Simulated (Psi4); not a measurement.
# CCSD(T)/def2-TZVPP (Cholesky decomposition, Cholesky for correlation) run of H2Se (SeH2)

What is the energy change on altering one bond length of H2Se (SeH2) at CCSD(T)/def2-TZVPP (Cholesky decomposition, Cholesky for correlation)? 

The calculation is run with Psi4 1.11.

### 1 The structure to begin with

The species is H2Se (3 atoms), typed as a singlet with charge 0. As SMILES, `[H][Se][H]`. The shape comes from GFN2-xTB, which is rough for such elements, and wasn't checked as a minimum.

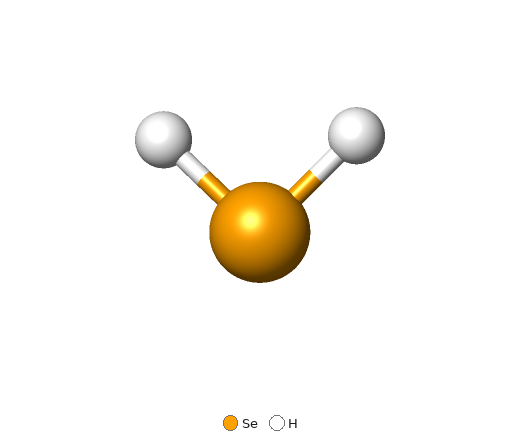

The structure, seen from a chosen angle (selenium orange, hydrogen white).

### 2 A single-point energy at CCSD(T)/def2-TZVPP (Cholesky decomposition, Cholesky for correlation)

Contents of h2se.xyz:

```xyz
3
H2Se
Se     0.005610    -0.007800    -0.669670
H      1.025160    -0.016960     0.342160
H     -1.030770     0.024760     0.327510
```

Contents of run.py:

```python
import psi4

psi4.set_memory('1600 MB')
psi4.set_num_threads(1)
psi4.set_output_file('run.log', False)

with open('h2se.xyz') as f:
    atoms = ''.join(f.readlines()[2:])
mol = psi4.geometry('0 1\n' + atoms + '')

psi4.set_options(dict(basis='def2-TZVPP', reference='rhf', scf_type='cd', freeze_core=True, cc_type='cd'))

energy_value = psi4.energy('ccsd(t)', molecule=mol)
print('E =', round(energy_value, 9))
```

Run with:

```bash
$ python run.py
```

run.log:

```text
h
    h
    h

    -----------------------------------------------------------------------

    Memory:     1.5 GiB
    Threads:    1
                ecpint, einsums, f̶o̶r̶t̶e̶, gauxc, gcp, g̶d̶m̶a̶, geometric, g̶p̶u̶_̶d̶f̶c̶c̶,
                i̶n̶t̶e̶g̶r̶a̶t̶o̶r̶x̶x̶, i̶p̶i̶, libefp, m̶d̶i̶, m̶p̶2̶d̶, m̶r̶c̶c̶, ooo,
                o̶p̶e̶n̶f̶e̶r̶m̶i̶o̶n̶p̶s̶i̶4̶, pcmsolver, p̶s̶i̶4̶f̶o̶c̶k̶c̶i̶, p̶s̶i̶x̶a̶s̶,
                p̶y̶e̶i̶n̶s̶u̶m̶s̶, r̶e̶s̶p̶, s̶i̶m̶i̶n̶t̶, s̶n̶s̶m̶p̶2̶,
                v̶2̶r̶d̶m̶_̶c̶a̶s̶s̶c̶f̶

   => Loading Basis Set <=

    Name: DEF2-TZVPP
    Role: ORBITAL
    Keyword: BASIS

         ---------------------------------------------------------
                                   SCF
                              RHF Reference
                        1 Threads,   1525 MiB Core
         ---------------------------------------------------------

  ==> Geometry <==

    Molecular point group: cs
    Full point group: Cs

    Geometry (in Angstrom), charge = 0, multiplicity = 1:

[... 76 lines left out ...]
   @RHF iter   1: -2400.44261168133517   -2.41404e+00   3.09651e-02 DIIS/ADIIS
[... 2 lines left out ...]
   @RHF iter   4: -2401.00267254677601   -1.89232e-03   1.95692e-04 DIIS/ADIIS
[... 2 lines left out ...]
   @RHF iter   7: -2401.00283985301076   -3.49764e-07   1.62744e-06 DIIS
[... 2 lines left out ...]
   @RHF iter  10: -2401.00283986654040   -1.31877e-11   7.78908e-09 DIIS
[... 31 lines left out ...]
  @RHF Final Energy: -2401.00283986654040
[... 5 lines left out ...]
    Two-Electron Energy =                 969.3251563728357496
[... 16 lines left out ...]
 Dipole Y            :         -1.7838746            2.1154382            0.3315636
[... 49 lines left out ...]
        r_convergence:                  1.000e-07
[... 21 lines left out ...]
        OS MP2 correlation energy:           -0.207807857607
[... 2 lines left out ...]
      * MP2 total energy:                 -2401.289805857834
[... 1 line left out ...]
        OS CCSD correlation energy:          -0.226011920077
        SS CCSD correlation energy:          -0.074642064994
        CCSD correlation energy:             -0.300653985071
      * CCSD total energy:                -2401.303493851612

  Total time for CCSD iterations:       3.03 s (user)
                                        0.37 s (system)
                                           4 s (total)

  Time per iteration:                   0.25 s (user)
                                        0.03 s (system)
                                        0.33 s (total)

	total time  =          4 seconds =       0.07 minutes

        *******************************************************
        *                                                     *
        *                      CCSD(T)                        *
        *                                                     *
        *******************************************************

        Using low-memory algorithm.

        num_threads:                      1
        available memory:        1525.88 mb
        memory requirements:        4.51 mb

        Number of abc combinations: 34220

        Computing (T) correction...

        % complete  total time
              10.0         0 s
              20.0         0 s
              30.0         1 s
              40.0         1 s
              50.0         1 s
              60.0         1 s
              70.0         2 s
              80.0         2 s
              90.0         2 s

        (T) energy                            -0.009565957792

        CCSD(T) correlation energy            -0.310219942863
      * CCSD(T) total energy               -2401.313059809404

	total time  =          2 seconds =       0.03 minutes

	total time  =          2 seconds =       0.03 minutes
```

Standard output:

```text
E = -2401.313059809
```

Wall time 11 s (1 thread of Intel Xeon Platinum 8259CL at 2.50GHz (Skylake/Cascade Lake), shared host); peak memory 0.25 GiB.

### 3 The distorted shape, same level

Contents of input.in:

```
memory 1600 MB

molecule m {
  Se
  H 1 R2
  H 1 R3 2 A3

  R2 = 2.442
  R3 = 1.43858
  A3 = 91.32997
}

set {
  basis       def2-TZVPP
  reference   rhf
  scf_type    cd
  freeze_core true
  cc_type     cd
}

result = energy('ccsd(t)')
print_variables()
```

Run with:

```bash
$ psi4 -n 1 input.in input.out
```

input.out (excerpt; [...] marks lines left out):

```text
[...]
  Running in cs symmetry.
[...]
  Nuclear repulsion =   20.059379004036121
[...]
  Multiplicity = 1
[...]
  Nalpha       = 18
  Nbeta        = 18
[...]
   @RHF iter   4: -2400.87345475355005   -4.66145e-03   3.80080e-04 ADIIS/DIIS
[...]
   @RHF iter  12: -2400.87406720446143   -1.81899e-12   3.00210e-09 DIIS
[...]
```

Run time: 12 s. Hardware: 1 thread of Intel Xeon Platinum 8259CL at 2.50GHz (Skylake/Cascade Lake), shared host; peak memory 0.24 GiB.

### 4 Summary of results

At CCSD(T)/def2-TZVPP (Cholesky decomposition, Cholesky for correlation), 9 core orbitals frozen:

```
                                                          quantity           value
                                         first shape: total energy  -2401.31306 Eh
                  first shape: HOMO energy (Hartree–Fock orbitals)        -9.78 eV
                  first shape: LUMO energy (Hartree–Fock orbitals)         3.47 eV
                first shape: HOMO–LUMO gap (Hartree–Fock orbitals)        13.24 eV
          first shape: correlation energy (9 core orbitals frozen)      -310.2 mEh
                                       first shape: (T) correction       -9.57 mEh
                                        first shape: T1 diagnostic           0.008
                                     distorted shape: total energy  -2401.21376 Eh
              distorted shape: HOMO energy (Hartree–Fock orbitals)       -10.04 eV
              distorted shape: LUMO energy (Hartree–Fock orbitals)        -0.96 eV
            distorted shape: HOMO–LUMO gap (Hartree–Fock orbitals)         9.09 eV
      distorted shape: correlation energy (9 core orbitals frozen)      -339.7 mEh
                                   distorted shape: (T) correction      -14.69 mEh
                                    distorted shape: T1 diagnostic           0.017
energy change with the Se1–H2 bond stretched from 1.436 to 2.442 Å        2.702 eV
```

**Reading.** One bond (distorted shape) is far stretched, which a spin-restricted single reference describes badly; perturbation theory on it can break down and give far too much correlation. With the Se1–H2 bond stretched from 1.436 to 2.442 Å the energy rises by 2.70 eV (62 kcal/mol). The first shape isn't relaxed at this level, so the change isn't measured from a minimum. A restricted reference can't describe the breaking bond well at this length. The triples (first shape) make up 3.1 % of the correlation energy. The triples (distorted shape) make up 4.3 % of the correlation energy.
